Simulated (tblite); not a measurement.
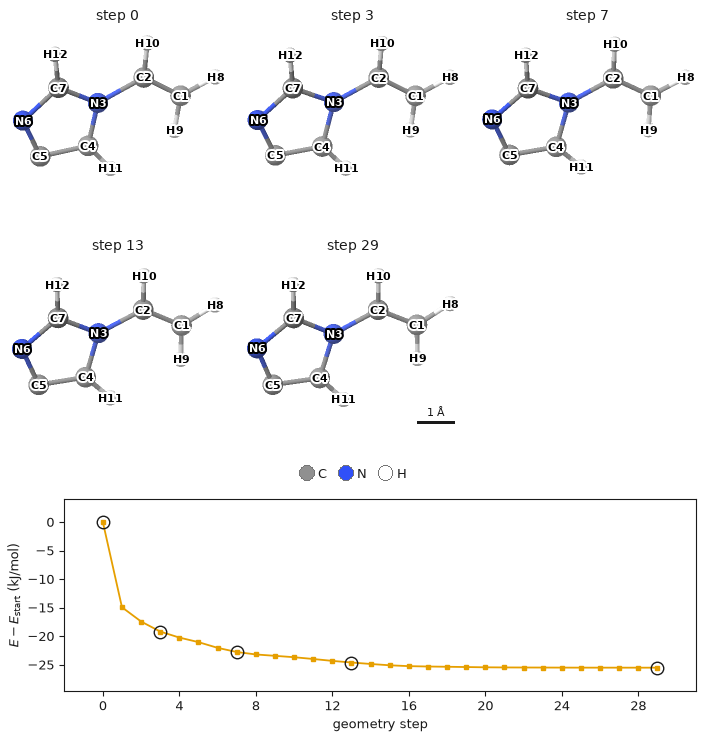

Frames of a relaxation of C5H5N2 (multiplicity 2), marked on the history of the run. Style: ball-and-stick. Shown at a tilt.

These are results of tblite, GFN2-xTB geometry optimisation, gas phase, not measurements. 

Q: Describe the path.

A: The energy falls by 25.5 kJ/mol in 29 geometry steps. The largest move after the best rigid fit is that of H9, 0.23 Å. By element the largest moves are H 0.23 Å, C 0.11 Å, N 0.08 Å. Near-neighbour distances that change, for instance: C2–N3 1.438 → 1.387 Å, N3–C4 1.346 → 1.389 Å, N6–C7 1.334 → 1.304 Å, C4–C5 1.382 → 1.354 Å. Among the angles between lasting bonds that change: C5–C4–H11 124.4° → 132.1°, N3–C4–H11 130.8° → 123.3°, C2–C1–H9 117.4° → 122.7°. The run took 0.1 s on 1 thread of Arm Neoverse V2, on a shared host. From step 0 to 3: N3 moves most (0.04 Å), energy −19.2 kJ/mol. From step 3 to 7: H9 moves most (0.08 Å), energy −3.58 kJ/mol. From step 7 to 13: H8 moves most (0.07 Å), energy −1.84 kJ/mol. From step 13 to 29: H11 moves most (0.07 Å), energy −0.91 kJ/mol.

```tsv
step	E − E(0), kJ/mol
0	0.00
1	-14.93
2	-17.43
3	-19.19
4	-20.24
5	-21.04
6	-22.04
7	-22.77
8	-23.20
9	-23.44
10	-23.68
11	-23.99
12	-24.33
13	-24.61
14	-24.87
15	-25.10
16	-25.25
17	-25.31
18	-25.36
19	-25.41
20	-25.45
21	-25.48
22	-25.49
23	-25.49
24	-25.50
25	-25.51
26	-25.51
27	-25.51
28	-25.52
29	-25.52
```
